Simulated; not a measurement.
# Nudged elastic band of CH$_{2}$AlClO

System: CH$_{2}$AlClO.
Method: RKS PBE0/def2-SVP.

It belongs to a series of runs on one base structure; here: band between the two ends. Figures and captions count atoms from 1; the log counts them from 0 in places.

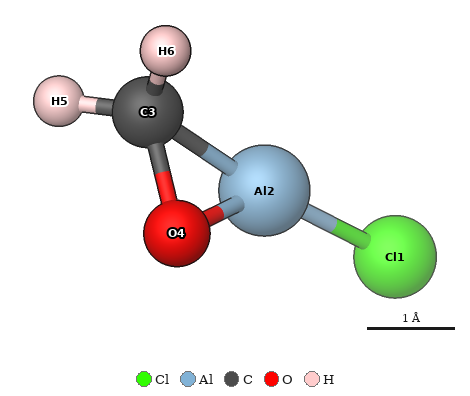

**Figure 1.** The input geometry (ball-and-stick view, seen at a tilt; atoms are numbered from 1 in the order of the input). Sticks mark near contacts. Bond lengths as drawn: Al–C 1.89 Å, Al–Cl 2.07 Å, Al–O 1.71 Å, C–H 1.10 Å and C–O 1.48 Å.

**Input file**
```yaml
crystal:
  periodic: [false, false, false]
  atoms:
    - { symbol: Cl, position_ang: [-2.134478, -2.168184, 0.43647] }
    - { symbol: Al, position_ang: [-0.690358, -0.712756, 0.126529] }
    - { symbol: C, position_ang: [0.630176, 0.632556, 0.091023] }
    - { symbol: O, position_ang: [0.13349, 0.040417, -1.171633] }
    - { symbol: H, position_ang: [1.697416, 0.438183, 0.278391] }
    - { symbol: H, position_ang: [0.405855, 1.705684, 0.19302] }
basis:
  gaussian: { orbitals: def2-SVP }
hamiltonian:
  xc: pbe0
neb:
  order_check: false
  images: 9
  f_tol: 0.03
  max_iterations: 60
  final_atoms:
    - { symbol: Cl, position_ang: [-1.77985341, -2.26120847, 0.33394763] }
    - { symbol: Al, position_ang: [-0.92240504, -0.36555089, 0.16039257] }
    - { symbol: C, position_ang: [0.22327367, 1.01005448, 0.50311405] }
    - { symbol: O, position_ang: [0.71633135, -0.03961399, -0.714001] }
    - { symbol: H, position_ang: [1.53943353, -0.42003671, -0.38492659] }
    - { symbol: H, position_ang: [0.26532089, 2.01225558, 0.05527334] }
  initial_path:
    images:
      - { positions_ang: [[-2.134478, -2.168184, 0.43647], [-0.690358, -0.712756, 0.126529], [0.630176, 0.632556, 0.091023], [0.13349, 0.040417, -1.171633], [1.697416, 0.438183, 0.278391], [0.405855, 1.705684, 0.19302]] }
      - { positions_ang: [[-2.12239728, -2.18482754, 0.48345508], [-0.73790233, -0.6807898, 0.06062014], [0.59697499, 0.63530835, 0.12867127], [0.24498381, 0.05855457, -1.13238142], [1.67746335, 0.39213041, 0.20482733], [0.38297847, 1.71552401, 0.20860761]] }
      - { positions_ang: [[-2.11031657, -2.20147107, 0.53044015], [-0.78544666, -0.6488236, -0.00528872], [0.56377398, 0.63806069, 0.16631954], [0.35647762, 0.07669213, -1.09312983], [1.65751069, 0.34607782, 0.13126366], [0.36010195, 1.72536402, 0.22419521]] }
      - { positions_ang: [[-2.09823585, -2.21811461, 0.57742523], [-0.832991, -0.61685739, -0.07119758], [0.53057297, 0.64081304, 0.2039678], [0.46797142, 0.0948297, -1.05387825], [1.63755804, 0.30002523, 0.05769999], [0.33722542, 1.73520403, 0.23978282]] }
      - { positions_ang: [[-2.08615514, -2.23475814, 0.6244103], [-0.88053533, -0.58489119, -0.13710645], [0.49737196, 0.64356538, 0.24161607], [0.57946523, 0.11296726, -1.01462667], [1.61760538, 0.25397265, -0.01586368], [0.31434889, 1.74504404, 0.25537042]] }
      - { positions_ang: [[-2.07407442, -2.25140168, 0.67139538], [-0.92807966, -0.55292499, -0.20301531], [0.46417094, 0.64631773, 0.27926434], [0.69095904, 0.13110483, -0.97537509], [1.59765273, 0.20792006, -0.08942735], [0.29147237, 1.75488406, 0.27095803]] }
      - { positions_ang: [[-2.01523022, -2.25336304, 0.60390583], [-0.92694474, -0.51545017, -0.13033373], [0.41599149, 0.71906508, 0.32403428], [0.6960335, 0.09696107, -0.92310027], [1.58600889, 0.0823287, -0.1485272], [0.28624207, 1.80635836, 0.22782109]] }
      - { positions_ang: [[-1.95638602, -2.2553244, 0.53641628], [-0.92580981, -0.47797535, -0.05765216], [0.36781204, 0.79181243, 0.36880422], [0.70110796, 0.0628173, -0.87082545], [1.57436505, -0.04326265, -0.20762704], [0.28101178, 1.85783266, 0.18468415]] }
      - { positions_ang: [[-1.89754182, -2.25728575, 0.46892673], [-0.92467489, -0.44050053, 0.01502942], [0.31963258, 0.86455978, 0.41357417], [0.70618243, 0.02867354, -0.81855063], [1.56272121, -0.16885401, -0.26672689], [0.27578148, 1.90930697, 0.14154721]] }
      - { positions_ang: [[-1.83869762, -2.25924711, 0.40143718], [-0.92353996, -0.40302571, 0.087711], [0.27145313, 0.93730713, 0.45834411], [0.71125689, -0.00547022, -0.76627582], [1.55107737, -0.29444536, -0.32582674], [0.27055119, 1.96078127, 0.09841027]] }
      - { positions_ang: [[-1.77985341, -2.26120847, 0.33394763], [-0.92240504, -0.36555089, 0.16039257], [0.22327367, 1.01005448, 0.50311405], [0.71633135, -0.03961399, -0.714001], [1.53943353, -0.42003671, -0.38492659], [0.26532089, 2.01225558, 0.05527334]] }
```

Run as:
```bash
dft run input.yaml --threads 1 --pin off --max-ram 2048MiB --backend cpu --events-out ev --progress --plain --runs-dir out
```

**What the program printed**
```
Engine: dft, aarch64-unknown-linux-gnu
Functional definition: PBE0
  parameter a = 0.25
  parameter kappa = 0.804
  parameter beta = 0.06672455060314922
  exchange = (1 - a)*pbe_x(kappa = kappa, mu = beta*pi^2/3) + a*exact_x
  correlation = pbe_c(beta = beta)
750 factors; integrals over basis functions are off by at most 3.6e-4 eV
mean field evaluation 1: about -22211.2677 eV, gradient 5.3e1 eV
mean field evaluation 2: about -22165.8970 eV, gradient 1.5e2 eV
mean field evaluation 4: about -22217.5813 eV, gradient 1.2e1 eV
mean field evaluation 8: about -22217.8974 eV, gradient 5.2e-1 eV
mean field evaluation 16: about -22217.8981 eV, gradient 4.4e-5 eV
mean field -22217.89812163 eV, -816.4926961377 hartree, gradient 4.4e-5 eV, S^2 0.000000; 0 other end points of the search recorded, 0 dependent functions left out
the calculation of the forces begins
reference -22217.89814784 eV, -816.4926971008 hartree; 23, 23 occupied and 51, 51 virtual orbitals, 750 factors
752 factors; integrals over basis functions are off by at most 9.2e-4 eV
mean field evaluation 32: about -22215.6374 eV, gradient 3.5e-5 eV
mean field -22215.63736396 eV, -816.4096148257 hartree, gradient 3.6e-5 eV, S^2 0.000000; 0 other end points of the search recorded, 0 dependent functions left out
[... from here on the field's lines of each further geometry are left out, up to the last ...]
NEB iter   1: max|band force component| = 6.223e0 eV/Å  barrier→ = 4.7991 eV  barrier← = 2.5384 eV  Δτ_max = 0.1999 Å  (318 SCF iters)
NEB iter   2: max|band force component| = 3.100e0 eV/Å  barrier→ = 3.8382 eV  barrier← = 1.5775 eV  Δτ_max = 0.1997 Å  (293 SCF iters)
NEB iter   3: max|band force component| = 1.865e0 eV/Å  barrier→ = 3.2915 eV  barrier← = 1.0308 eV  Δτ_max = 0.1360 Å  (288 SCF iters)
NEB iter   4: max|band force component| = 1.377e0 eV/Å  barrier→ = 3.0403 eV  barrier← = 0.7795 eV  Δτ_max = 0.2000 Å  (281 SCF iters)
NEB iter   5: max|band force component| = 1.892e0 eV/Å  barrier→ = 3.0327 eV  barrier← = 0.7720 eV  Δτ_max = 0.0996 Å  (288 SCF iters)
NEB iter   6: max|band force component| = 6.990e-1 eV/Å  barrier→ = 2.8698 eV  barrier← = 0.6091 eV  Δτ_max = 0.1290 Å  (280 SCF iters)
NEB iter   7: max|band force component| = 9.069e-1 eV/Å  barrier→ = 2.8287 eV  barrier← = 0.5679 eV  Δτ_max = 0.0671 Å  (285 SCF iters)
NEB iter   8: max|band force component| = 8.191e-1 eV/Å  barrier→ = 2.7835 eV  barrier← = 0.5227 eV  Δτ_max = 0.0661 Å  (280 SCF iters)
NEB iter   9: max|band force component| = 5.079e-1 eV/Å  barrier→ = 2.7565 eV  barrier← = 0.4957 eV  CI = image 5  Δτ_max = 0.0988 Å  (274 SCF iters)
NEB iter  10: max|band force component| = 2.876e-1 eV/Å  barrier→ = 2.8405 eV  barrier← = 0.5797 eV  CI = image 5  Δτ_max = 0.0270 Å  (282 SCF iters)
NEB iter  11: max|band force component| = 2.040e-1 eV/Å  barrier→ = 2.8333 eV  barrier← = 0.5726 eV  CI = image 5  Δτ_max = 0.1093 Å  (280 SCF iters)
NEB iter  12: max|band force component| = 7.577e-1 eV/Å  barrier→ = 2.8340 eV  barrier← = 0.5732 eV  CI = image 5  Δτ_max = 0.0537 Å  (277 SCF iters)
NEB iter  13: max|band force component| = 4.630e-1 eV/Å  barrier→ = 2.8333 eV  barrier← = 0.5725 eV  CI = image 5  Δτ_max = 0.1040 Å  (251 SCF iters)
NEB iter  14: max|band force component| = 1.799e0 eV/Å  barrier→ = 2.8330 eV  barrier← = 0.5723 eV  CI = image 5  Δτ_max = 0.0496 Å  (251 SCF iters)
NEB iter  15: max|band force component| = 3.819e-1 eV/Å  barrier→ = 2.8330 eV  barrier← = 0.5722 eV  CI = image 5  Δτ_max = 0.0237 Å  (246 SCF iters)
NEB iter  16: max|band force component| = 6.622e-2 eV/Å  barrier→ = 2.8330 eV  barrier← = 0.5722 eV  CI = image 5  Δτ_max = 0.0120 Å  (224 SCF iters)
the calculation of the forces begins
reference -22215.61483380 eV, -816.4087868576 hartree; 23, 23 occupied and 51, 51 virtual orbitals, 752 factors
752 factors; integrals over basis functions are off by at most 7.7e-4 eV
mean field evaluation 1280: about -22215.0651 eV, gradient 1.3e-1 eV
mean field -22215.06513705 eV, -816.3885858747 hartree, gradient 1.5e-5 eV, S^2 0.000000; 1 other end points of the search recorded, 0 dependent functions left out
the calculation of the forces begins
reference -22215.06516221 eV, -816.3885867991 hartree; 23, 23 occupied and 51, 51 virtual orbitals, 752 factors
NEB iter  17: max|band force component| = 2.995e-2 eV/Å  barrier→ = 2.8330 eV  barrier← = 0.5722 eV  CI = image 5  Δτ_max = 0.0000 Å  (456 SCF iters)
```

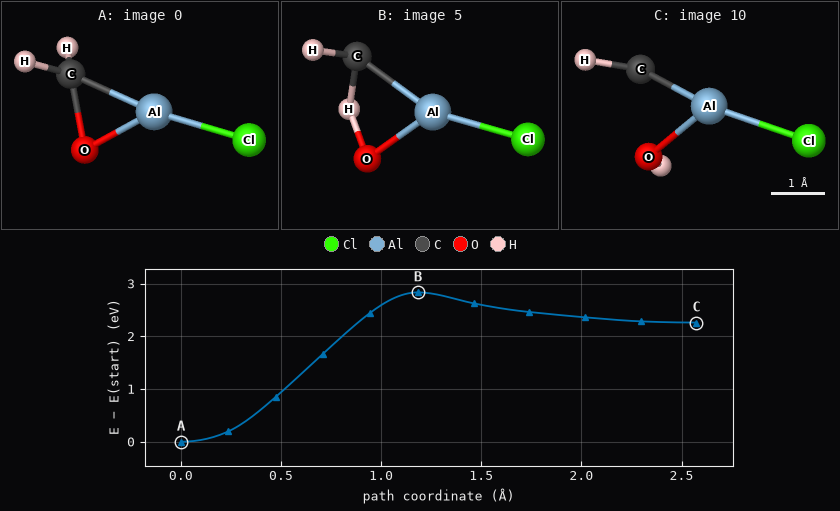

**Figure 2.** Images of the last band (counted from 0; ball-and-stick, seen at a tilt) above the energy along the path; the line is a cubic interpolation that uses the forces. The highest image is number 5, 2.833 eV above the start and 0.572 eV above the end (the climbing image); the end lies 2.261 eV above the start. The path is 2.57 Å long. The band converged in 17 iterations.

```
Total energy: -22215.06516221 eV, -816.3885867991 hartree
Atom 0 at    -2.061182    -2.055317     0.360385 Å, force     0.000250     0.000436     0.000253 eV/Å
Atom 1 at    -0.577211    -0.622907     0.161627 Å, force     0.001326    -0.000265    -0.001843 eV/Å
Atom 2 at     0.500773     0.866700     0.554699 Å, force    -0.000234     0.000306     0.000389 eV/Å
Atom 3 at     0.655591    -0.316641    -1.038148 Å, force    -0.001599    -0.000665     0.000689 eV/Å
Atom 4 at     1.340513     0.209800    -0.256512 Å, force     0.000020     0.000344     0.000508 eV/Å
Atom 5 at     0.183617     1.854264     0.171751 Å, force     0.000236    -0.000156     0.000003 eV/Å
Dipole moment:    -0.316750    -0.007822     0.157870 e Å
this run last wrote the band of iteration 17 to [file]
```

**The last band as extended XYZ (Å, eV, eV/Å)**
```
6
Properties=species:S:1:pos:R:3:forces:R:3 image=0 energy=-22217.89812
Cl   -2.1345   -2.1682    0.4365   -0.0007   0.0003   0.0015
Al   -0.6904   -0.7128    0.1265   -0.0007  -0.0013  -0.0033
C     0.6302    0.6326    0.0910   -0.0003   0.0035   0.0035
O     0.1335    0.0404   -1.1716   -0.0014   0.0005  -0.0011
H     1.6974    0.4382    0.2784    0.0058  -0.0012   0.0011
H     0.4059    1.7057    0.1930   -0.0026  -0.0017  -0.0016
6
Properties=species:S:1:pos:R:3:forces:R:3 image=1 energy=-22217.70305
Cl   -2.1651   -2.0893    0.4205   -0.1752  -0.2406   0.1237
Al   -0.6360   -0.7431    0.1299   -0.1737  -0.1781   0.0509
C     0.6052    0.6521    0.1545    0.1681  -0.3150  -0.9318
O     0.2312   -0.0616   -1.1548   -0.5719   0.6792   0.0526
H     1.6686    0.4505    0.1649    0.6212   0.3968   1.0054
H     0.3382    1.7274    0.2388    0.1315  -0.3424  -0.3008
6
Properties=species:S:1:pos:R:3:forces:R:3 image=2 energy=-22217.05016
Cl   -2.1447   -2.0581    0.4085   -0.2963  -0.2818   0.2369
Al   -0.6148   -0.7205    0.1272   -0.2693  -0.4545  -0.0313
C     0.5765    0.6989    0.2642    0.0202  -0.6021  -1.6469
O     0.3251   -0.1699   -1.1517   -1.0362   0.9388   0.0368
H     1.5898    0.4089    0.0644    1.3310   0.7956   1.7040
H     0.3103    1.7766    0.2413    0.2507  -0.3959  -0.2994
6
Properties=species:S:1:pos:R:3:forces:R:3 image=3 energy=-22216.22830
Cl   -2.1169   -2.0445    0.3953   -0.2728  -0.1740   0.2500
Al   -0.5935   -0.6897    0.1323   -0.1652  -0.5489  -0.1786
C     0.5640    0.7523    0.3759   -0.0286  -0.5994  -1.5037
O     0.4182   -0.2549   -1.1436   -1.3194   0.4822  -0.3177
H     1.4937    0.3615   -0.0395    1.4475   1.0947   1.8983
H     0.2766    1.8111    0.2334    0.3384  -0.2546  -0.1484
6
Properties=species:S:1:pos:R:3:forces:R:3 image=4 energy=-22215.44873
Cl   -2.0873   -2.0443    0.3793   -0.1613  -0.0413   0.1546
Al   -0.5793   -0.6550    0.1459    0.0026  -0.4264  -0.2062
C     0.5498    0.8071    0.4717    0.2893  -0.4884  -1.1180
O     0.5299   -0.3042   -1.1073   -1.1533  -0.0798  -0.5448
H     1.3961    0.2973   -0.1480    0.7455   1.1853   1.7268
H     0.2329    1.8350    0.2121    0.2771  -0.1494  -0.0124
6
Properties=species:S:1:pos:R:3:forces:R:3 image=5 energy=-22215.06514
Cl   -2.0612   -2.0553    0.3604    0.0003   0.0004   0.0003
Al   -0.5772   -0.6229    0.1616    0.0013  -0.0003  -0.0018
C     0.5008    0.8667    0.5547   -0.0002   0.0003   0.0004
O     0.6556   -0.3166   -1.0381   -0.0016  -0.0007   0.0007
H     1.3405    0.2098   -0.2565    0.0000   0.0003   0.0005
H     0.1836    1.8543    0.1718    0.0002  -0.0002   0.0000
6
Properties=species:S:1:pos:R:3:forces:R:3 image=6 energy=-22215.27287
Cl   -2.0313   -2.0657    0.3336    0.0751  -0.0124  -0.0354
Al   -0.5998   -0.5674    0.1665   -0.0646   0.1611   0.0197
C     0.3924    0.9509    0.6484   -0.2311   0.1858   0.2946
O     0.7383   -0.3512   -0.9633    0.1156  -0.0338   0.1144
H     1.4173    0.0768   -0.3628    0.2140  -0.3926  -0.4255
H     0.1251    1.8925    0.1313   -0.1090   0.0918   0.0322
6
Properties=species:S:1:pos:R:3:forces:R:3 image=7 energy=-22215.43736
Cl   -1.9954   -2.0764    0.3150    0.0576  -0.0141  -0.0133
Al   -0.6306   -0.5113    0.1619   -0.0506   0.0853   0.0043
C     0.2815    1.0341    0.6881   -0.1244   0.0936   0.0894
O     0.7674   -0.3713   -0.8983   -0.0048   0.0078   0.0437
H     1.5563   -0.0873   -0.4138    0.1991  -0.2567  -0.1581
H     0.0629    1.9482    0.1009   -0.0768   0.0840   0.0340
6
Properties=species:S:1:pos:R:3:forces:R:3 image=8 energy=-22215.53860
Cl   -1.9516   -2.1217    0.3130    0.0574  -0.0616   0.0015
Al   -0.6918   -0.4688    0.1722   -0.0755   0.0691  -0.0129
C     0.2169    1.0683    0.6642   -0.0379   0.0227  -0.0081
O     0.7653   -0.2508   -0.8171   -0.0222   0.1596   0.0996
H     1.6463   -0.2703   -0.4363    0.1053  -0.2466  -0.0789
H     0.0569    1.9792    0.0578   -0.0271   0.0567  -0.0012
6
Properties=species:S:1:pos:R:3:forces:R:3 image=9 energy=-22215.61481
Cl   -1.8799   -2.1952    0.3182    0.0496  -0.0528  -0.0010
Al   -0.7995   -0.4178    0.1795   -0.0752   0.0303  -0.0040
C     0.2261    1.0483    0.5945    0.0153  -0.0042  -0.0388
O     0.7438   -0.1094   -0.7333    0.0006   0.0884   0.0548
H     1.6187   -0.3834   -0.4382   -0.0296  -0.0697  -0.0070
H     0.1329    1.9934    0.0330    0.0392   0.0079  -0.0039
6
Properties=species:S:1:pos:R:3:forces:R:3 image=10 energy=-22215.63736
Cl   -1.7799   -2.2612    0.3339    0.0005  -0.0003   0.0017
Al   -0.9224   -0.3656    0.1604    0.0041   0.0065  -0.0033
C     0.2233    1.0101    0.5031   -0.0074  -0.0137   0.0102
O     0.7163   -0.0396   -0.7140   -0.0188   0.0128  -0.0038
H     1.5394   -0.4200   -0.3849    0.0202  -0.0109   0.0036
H     0.2653    2.0123    0.0553    0.0016   0.0056  -0.0084
```

**Key numbers**

| quantity | value |
| --- | --- |
| outcome | converged |
| highest image above the start | 2.833 eV |
| highest image above the end | 0.572 eV |
| hardware | 1 thread of Arm Neoverse V1, 24 GiB of memory available, shared host |
| wall time | 6.4 min |
| peak memory | 0.14 GiB |

**Notes**

Whether the highest image is a saddle point, and of what order, was not checked.
